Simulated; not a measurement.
## Electronic structure of CH$_{5}$OSi (SMILES C[SiH]O) (doublet) in real space

Input

```
basis:
  gaussian: {orbitals: def2-TZVPD}
crystal:
  periodic: [false, false, false]
  atoms:
    - {symbol: C, position_ang: [-0.973814, -1.837421, -1.110129]}
    - {symbol: O, position_ang: [0.774314, -3.621119, 0.278826]}
    - {symbol: Si, position_ang: [0.801563, -2.446259, -0.921193]}
    - {symbol: H, position_ang: [-1.635075, -2.636921, -1.458927]}
    - {symbol: H, position_ang: [-1.355413, -1.474486, -0.147266]}
    - {symbol: H, position_ang: [-1.021131, -1.013950, -1.831589]}
    - {symbol: H, position_ang: [1.694031, -1.297645, -0.525670]}
    - {symbol: H, position_ang: [1.631647, -4.011675, 0.499493]}
magnetization: {spin_polarized: true, initial_magnetization: 1}
hamiltonian: {xc: {name: PBE0}}
output: {forces: true, orbitals: {seedname: orbitals}}
```

Launched as:

```sh
dft run input.yaml --threads 1 --pin off --max-ram 2610MiB --events-out events.jsonl --progress --plain --runs-dir runs
```

Geometry: B3LYP/6-31G*.

All numbers below come from an electronic-structure code, isolated molecule in a Gaussian basis; Kohn-Sham density functional theory, functional PBE0.

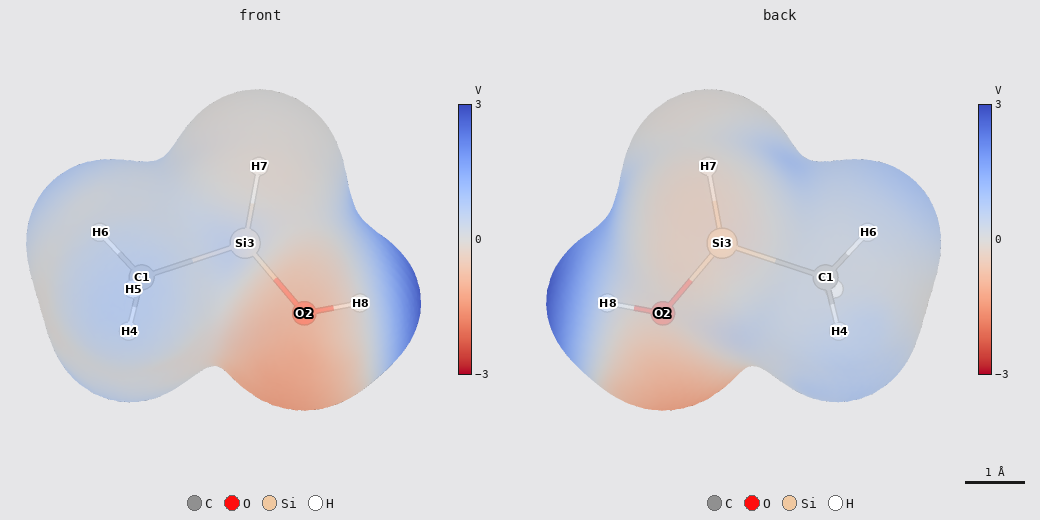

Figure 1. The electrostatic potential painted on the density surface at 0.002 e/bohr³, seen from the front and from behind; the colour scale runs from red (negative) to blue (positive).

Q: Which sites attract a positive test charge, and which a negative one?

A: A positive charge is drawn to the negative regions and a negative charge to the positive ones. The most negative region (about −1.3 V) lies over O2, the most positive (about +2.6 V) over H8. O2 is a likely acceptor of a hydrogen bond.

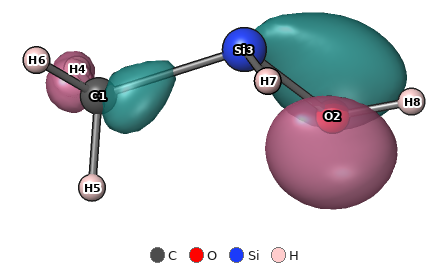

Figure 2. The HOMO−1 (β) at ±0.2 Å⁻³ᐟ² (teal and pink are the two phases), seen from one side.

Q: Describe this orbital and give its energy.

A: By Hirshfeld shares it lies mainly on O2 (about 65 %), Si3 (about 15 %) and C1 (about 10 %). Its energy is −9.78 eV.

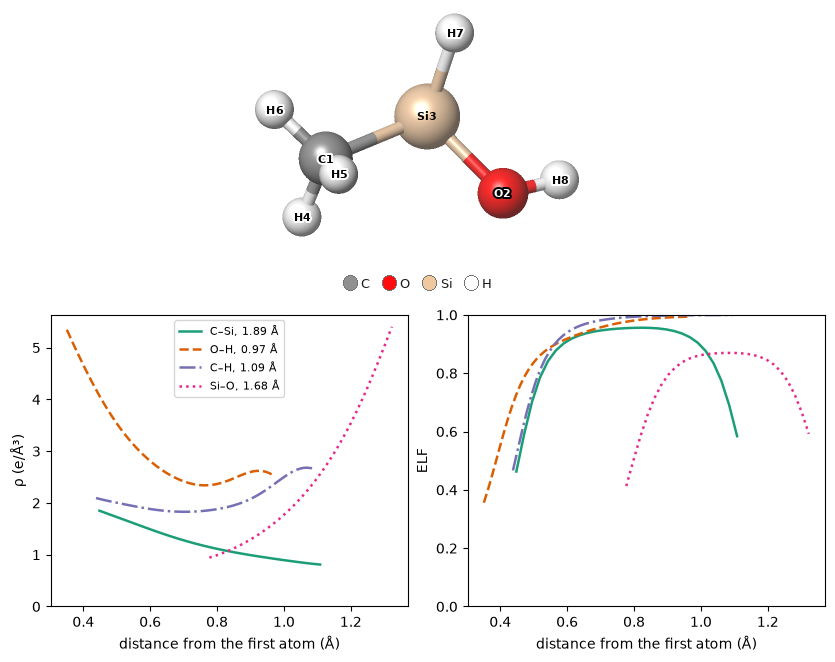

Figure 3. Electron density and electron localisation function along straight lines between neighbouring atoms. The curves leave out the atomic cores. The structure is drawn too.

Q: What kind of bonding do the profiles show?

A: C–Si (1.89 Å): ρ at the midpoint is about 0.95 e/Å³; the ELF peaks at about 0.95 between the atoms; localised, covalent bonding.
O–H (0.97 Å): ρ is about 3.7 e/Å³ halfway; the ELF climbs to about 1 towards the hydrogen, as it does in any bond to H; a covalent bond by its length.
C–H (1.09 Å): ρ is about 1.9 e/Å³ halfway; the ELF climbs to about 1 towards the hydrogen; a covalent bond by its length.
Si–O (1.68 Å): ρ at the midpoint is about 1.1 e/Å³; the ELF peaks at about 0.85 between the atoms: a shared but strongly polarised pair.

The run behind this (8 atoms in its input) took 9 s of wall time on one thread of Intel Xeon Platinum 8259CL (Skylake/Cascade Lake). The host was shared, and the program was a development build.
